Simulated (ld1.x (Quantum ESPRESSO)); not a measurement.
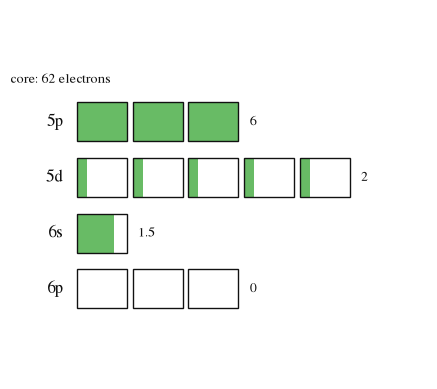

Fig. 1: The valence shells of the reference configuration: a box for each of the 2l + 1 orbitals, shaded by the share of the shell that is filled, with the electron count at the right.

Hf: pseudopotential generation

System: hafnium (Hf, Z = 72), core [Kr] 4d10 4f14 5s2, reference valence 5p6 5d2 6s1.5 6p0 (an ion of charge +0.5), valence charge 10.
Method: PAW potential, PBEsol, fully relativistic, made with ld1.x (Quantum ESPRESSO) 7.5.

### Outcome

- outcome: ended with an error
- hardware: 1 CPU thread, shared host
- wall time: 0.88 s

### What went wrong

The generator stopped with the message “new_paw_hamiltonian: negative rho”. In words: the spherical valence density built from the smooth waves and the augmentation charge turned negative at some radius.

### Input file
```
 &input
   title='Hf', zed=72., rel=2, dft='PBESOL', iswitch=3,
   config='[Xe] 4f14 5d2 6s1.5 6p0', rel_dist='average',
   nld=5, rlderiv=3.10, eminld=-5.0, emaxld=5.0, deld=0.02
 /
 &inputp
   pseudotype=3, lpaw=.true., tm=.true., lloc=-2, rcloc=2.10,
   nlcc=.true., new_core_ps=.true., rcore=1.00,
   which_augfun='PSQ', rmatch_augfun_nc=.true.,
   file_pseudopw='Hf.UPF', file_wfcaegen='ae.wfc', file_wfcncgen='nc.wfc', file_beta='beta', file_chi='chi', file_wfcusgen='us.wfc'
 /
6
6S  1  0   1.50   0.00  2.25  2.45  0.0
6S  1  0   0.00  -0.10  2.25  2.45  0.0
5P  2  1   6.00   0.00  1.75  1.85  0.0
6P  3  1   0.00   0.00  1.75  1.85  0.0
5D  3  2   2.00   0.00  2.45  2.85  0.0
5D  3  2   0.00   0.40  2.45  2.85  0.0
 &test
   configts(1)='5p6 5d2 6s1.5 6p0'
 /
```

Run as:
```bash
ld1.x < Hf.in > Hf.out
```

### The program's output
```
     Program LD1 v.7.5
     --------------------------- All-electron run ----------------------------

     Hf
     dirac relativistic calculation

     atomic number is 72.00
     dft =PBESOL   lsd =0 sic =0 latt =0  beta=0.20 tr2=1.0E-14
     Exchange-correlation= PBESOL
                           (   1   4  10   8   0   0   0)
     mesh =1271 r(mesh) =  99.31870 a.u. xmin = -7.00 dx = 0.01250
     1 Ry =  13.60569312 eV, c = 137.03599908

     n l j   nl                  e(Ry)          e(Ha)          e(eV)
     Spin orbit split results
     1 0 0.5 1S 1( 2.00)     -4790.6379     -2395.3189    -65179.9489
     2 0 0.5 2S 1( 2.00)      -818.9793      -409.4897    -11142.7815
     2 1 0.5 2P 1( 2.00)      -782.2089      -391.1045    -10642.4946
     2 1 1.5 2P 1( 4.00)      -694.6528      -347.3264     -9451.2327
     3 0 0.5 3S 1( 2.00)      -186.7663       -93.3832     -2541.0856
     3 1 0.5 3P 1( 2.00)      -170.4700       -85.2350     -2319.3620
     3 1 1.5 3P 1( 4.00)      -151.7088       -75.8544     -2064.1039
     4 0 0.5 4S 1( 2.00)       -37.7965       -18.8982      -514.2472
     4 1 0.5 4P 1( 2.00)       -31.1239       -15.5619      -423.4618
     4 1 1.5 4P 1( 4.00)       -26.8242       -13.4121      -364.9621
     3 2 1.5 3D 1( 4.00)      -124.1255       -62.0628     -1688.8136
     3 2 2.5 3D 1( 6.00)      -120.0328       -60.0164     -1633.1293
     5 0 0.5 5S 1( 2.00)        -5.1591        -2.5796       -70.1936
     5 1 0.5 5P 1( 2.00)        -3.2704        -1.6352       -44.4959
     5 1 1.5 5P 1( 4.00)        -2.6975        -1.3488       -36.7014
     4 2 1.5 4D 1( 4.00)       -15.8600        -7.9300      -215.7869
     4 2 2.5 4D 1( 6.00)       -15.0727        -7.5364      -205.0747
     4 3 2.5 4F 1( 6.00)        -1.5499        -0.7749       -21.0872
     4 3 3.5 4F 1( 8.00)        -1.4216        -0.7108       -19.3424
     5 2 1.5 5D 1( 0.80)        -0.4514        -0.2257        -6.1412
     5 2 2.5 5D 1( 1.20)        -0.4159        -0.2080        -5.6590
     6 0 0.5 6S 1( 1.50)        -0.5867        -0.2934        -7.9827
     6 1 0.5 6P 1( 0.00)        -0.3041        -0.1521        -4.1378
     6 1 1.5 6P 1( 0.00)        -0.2653        -0.1327        -3.6100
     Averaged results
     1 0     1S 1( 2.00)     -4790.6379     -2395.3189    -65179.9489
     2 0     2S 1( 2.00)      -818.9793      -409.4897    -11142.7815
     2 1     2P 1( 6.00)      -723.8382      -361.9191     -9848.3200
     3 0     3S 1( 2.00)      -186.7663       -93.3832     -2541.0856
     3 1     3P 1( 6.00)      -157.9625       -78.9813     -2149.1899
     4 0     4S 1( 2.00)       -37.7965       -18.8982      -514.2472
     4 1     4P 1( 6.00)       -28.2574       -14.1287      -384.4620
     3 2     3D 1(10.00)      -121.6699       -60.8349     -1655.4030
     5 0     5S 1( 2.00)        -5.1591        -2.5796       -70.1936
     5 1     5P 1( 6.00)        -2.8885        -1.4442       -39.2996
     4 2     4D 1(10.00)       -15.3876        -7.6938      -209.3595
     4 3     4F 1(14.00)        -1.4766        -0.7383       -20.0901
     5 2     5D 1( 2.00)        -0.4301        -0.2151        -5.8519
     6 0     6S 1( 1.50)        -0.5867        -0.2934        -7.9827
     6 1     6P 1( 0.00)        -0.2783        -0.1391        -3.7860

     final scf error:  7.7E-15 reached in  32 iterations

     Etot =  -30185.995130 Ry,  -15092.997565 Ha, -410701.386350 eV

     Ekin =   33770.635375 Ry,   16885.317688 Ha,  459472.901484 eV
     Encl =  -75176.583089 Ry,  -37588.291544 Ha,-1022829.519544 eV
     Eh   =   11829.946909 Ry,    5914.973455 Ha,  160954.627312 eV
     Exc  =    -609.994326 Ry,    -304.997163 Ha,   -8299.395602 eV

     normalization and overlap integrals

     s(1S/1S) =  1.000000  <r> =   0.0190  <r2> =    0.0005  r(max) =   0.0120
     s(2S/2S) =  1.000000  <r> =   0.0798  <r2> =    0.0076  r(max) =   0.0679
     s(2P/2P) =  1.000000  <r> =   0.0661  <r2> =    0.0054  r(max) =   0.0516
     s(2P/2P) =  1.000000  <r> =   0.0739  <r2> =    0.0066  r(max) =   0.0577
     s(3S/3S) =  1.000000  <r> =   0.2082  <r2> =    0.0497  r(max) =   0.1917
     s(3P/3P) =  1.000000  <r> =   0.1981  <r2> =    0.0457  r(max) =   0.1801
     s(3P/3P) =  1.000000  <r> =   0.2125  <r2> =    0.0524  r(max) =   0.1941
     s(4S/4S) =  1.000000  <r> =   0.4682  <r2> =    0.2478  r(max) =   0.4375
     s(4P/4P) =  1.000000  <r> =   0.4746  <r2> =    0.2568  r(max) =   0.4375
     s(4P/4P) =  1.000000  <r> =   0.5076  <r2> =    0.2934  r(max) =   0.4657
     s(3D/3D) =  1.000000  <r> =   0.1864  <r2> =    0.0408  r(max) =   0.1531
     s(3D/3D) =  1.000000  <r> =   0.1908  <r2> =    0.0426  r(max) =   0.1570
     s(5S/5S) =  1.000000  <r> =   1.1358  <r2> =    1.4526  r(max) =   1.0109
     s(5P/5P) =  1.000000  <r> =   1.2665  <r2> =    1.8240  r(max) =   1.1033
     s(5P/5P) =  1.000000  <r> =   1.3771  <r2> =    2.1595  r(max) =   1.1893
     s(4D/4D) =  1.000000  <r> =   0.5286  <r2> =    0.3246  r(max) =   0.4657
     s(4D/4D) =  1.000000  <r> =   0.5402  <r2> =    0.3388  r(max) =   0.4775
     s(4F/4F) =  1.000000  <r> =   0.6708  <r2> =    0.5827  r(max) =   0.4542
     s(4F/4F) =  1.000000  <r> =   0.6837  <r2> =    0.6079  r(max) =   0.4542
     s(5D/5D) =  1.000000  <r> =   2.3161  <r2> =    6.5585  r(max) =   1.6460
     s(5D/5D) =  1.000000  <r> =   2.4169  <r2> =    7.1551  r(max) =   1.7089
     s(6S/6S) =  1.000000  <r> =   3.3051  <r2> =   12.3665  r(max) =   2.8529
     s(6P/6P) =  1.000000  <r> =   4.2621  <r2> =   20.7688  r(max) =   3.5727
     s(6P/6P) =  1.000000  <r> =   4.6175  <r2> =   24.3562  r(max) =   3.8510

     ------------------------ End of All-electron run ------------------------

     --------------------- Generating PAW atomic setup --------------------

      Generating local potential from pseudized AE potential:
      Matching radius rcloc =   2.1000
      Enforcing V''(0)=0 (lloc=-2)

      Local pseudo, rcloc= 2.113 Estimated cut-off energy=     7.26 Ry

      Computing core charge for nlcc:

       r > 1.01 : true rho core
      Core charge pseudized with two Bessel functions
      Integrated core pseudo-charge :  21.72

     Fully relativistic calculation: |psi|^2

     Wfc 6S LC norm =  0.99995636 SC norm =  0.00004153 missing  0.00000212
     Speed at rcutus      0.571 a.u.,  v/c =  0.004170,  (v/c)^2 =  0.00001739

     Wfc 5P LC norm =  0.99970235 SC norm =  0.00029764 missing  0.00000001
     Speed at rcutus      0.393 a.u.,  v/c =  0.002871,  (v/c)^2 = -0.00000824

     Wfc 5P LC norm =  0.99974649 SC norm =  0.00025344 missing  0.00000007
     Speed at rcutus      0.093 a.u.,  v/c =  0.000676,  (v/c)^2 =  0.00000046

     Wfc 6P LC norm =  0.99997452 SC norm =  0.00002526 missing  0.00000022
     Speed at rcutus      0.257 a.u.,  v/c =  0.001876,  (v/c)^2 =  0.00000352

     Wfc 6P LC norm =  0.99997792 SC norm =  0.00001882 missing  0.00000326
     Speed at rcutus      0.128 a.u.,  v/c =  0.000937,  (v/c)^2 =  0.00000088

     Wfc 5D LC norm =  0.99990712 SC norm =  0.00009285 missing  0.00000002
     Speed at rcutus      0.409 a.u.,  v/c =  0.002982,  (v/c)^2 =  0.00000889

     Wfc 5D LC norm =  0.99991472 SC norm =  0.00008260 missing  0.00000268
     Speed at rcutus      0.430 a.u.,  v/c =  0.003136,  (v/c)^2 =  0.00000983
      Wfc-us  6S rcutus= 2.456  Estimated cut-off energy=    19.99 Ry
      Wfc-us  6S rcutus= 2.456  Estimated cut-off energy=     7.45 Ry
      Wfc-us  5P rcutus= 1.865  Estimated cut-off energy=    24.25 Ry
      Wfc-us  5P rcutus= 1.865  Estimated cut-off energy=    23.84 Ry
      Wfc-us  6P rcutus= 1.865  Estimated cut-off energy=    43.84 Ry
      Wfc-us  6P rcutus= 1.865  Estimated cut-off energy=    40.48 Ry
      Wfc-us  5D rcutus= 2.853  Estimated cut-off energy=    14.24 Ry
      Wfc-us  5D rcutus= 2.853  Estimated cut-off energy=    14.18 Ry
      Wfc-us  5D rcutus= 2.853  Estimated cut-off energy=    24.04 Ry
      Wfc-us  5D rcutus= 2.853  Estimated cut-off energy=    23.23 Ry

     Required augmentation: PSQ   radius:    2.850000

     Q pseudized with Bessel functions
     Expected ecutrho=     143.3155 due to l1=  1   l2=  2

 %%%%%%%%%%%%%%%%%%%%%%%%%%%%%%%%%%%%%%%%%%%%%%%%%%%%%%%%%%%%%%%%%%%%%%%%%%%%%%
     Error in routine new_paw_hamiltonian (1):
     negative rho
 %%%%%%%%%%%%%%%%%%%%%%%%%%%%%%%%%%%%%%%%%%%%%%%%%%%%%%%%%%%%%%%%%%%%%%%%%%%%%%

     stopping ...
```

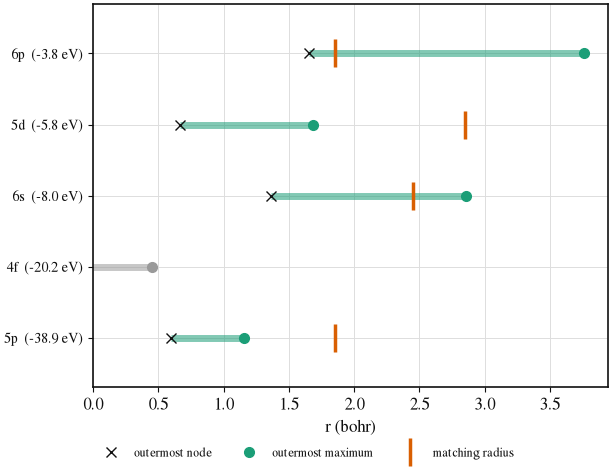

Fig. 2: Outer shells of the all-electron reference atom: each bar runs from the outermost node (or the nucleus) to the outermost maximum of u(r); the tick is the radius chosen for the pseudo-wave. Shells without a tick have no pseudo-wave of their own. Levels, nodes and maxima are from ld1.x, scalar-relativistic.

- Radii against the shells: 5p: 1.85 bohr, outside the maximum; 6s: 2.45 bohr, between node and maximum; 5d: 2.85 bohr, outside the maximum; 6p: 1.85 bohr, between node and maximum.
